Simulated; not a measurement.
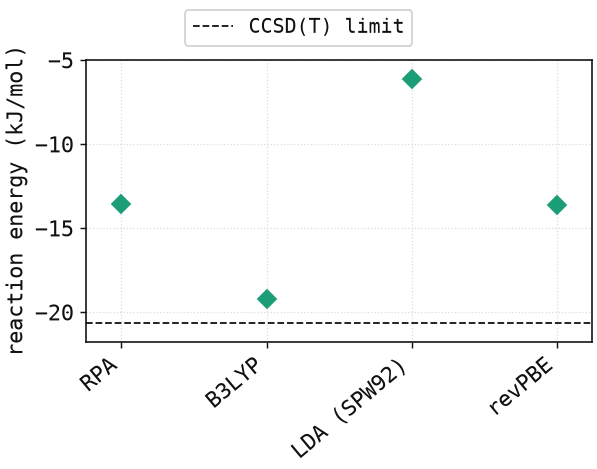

Electronic reaction energy of BSiH₃SeS ([SeH][SiH]1BS1) + CH₆Sn ([CH3][SnH3]) → CH₆SeSn ([CH3][SnH2][SeH]) + BSiH₃S (B1[SiH2]S1) (SMILES in brackets) at several levels (functionals in def2-TZVPP unless a basis is named), isolated molecules at PBE0-D4 triple-zeta geometries, minima by their frequencies, no zero-point or thermal terms. The line is frozen-core CCSD(T) at the basis limit (MP2 extrapolated from triple and quadruple zeta, plus CCSD(T) less MP2 in a smaller set). RPA holds a correlation term that converges slowly with the basis, so part of the distance to the limit is basis error. Core potentials past Kr. The limit lies 7.1 kJ/mol from CCSD(T)/def2-TZVPP, so the line itself is uncertain by a part of that.

> Which level comes closest to the line (CCSD(T) limit), and which misses most?

Closest B3LYP (−19.2 kJ/mol), against −20.6 kJ/mol; farthest LDA (SPW92) (−6.1 kJ/mol).

> Give the values.

```tsv
level	kJ/mol	less CCSD(T) limit
RPA	−13.6	7.0
B3LYP	−19.2	1.4
LDA (SPW92)	−6.1	14.5
revPBE	−13.6	7.0
CCSD(T) limit	−20.6	0.0
```

Note: no scalar relativity up to krypton; outer-core shells are correlated without core-valence functions, which makes the correlated values less sure; spin-orbit coupling is left out, and with Sn it can shift these values.
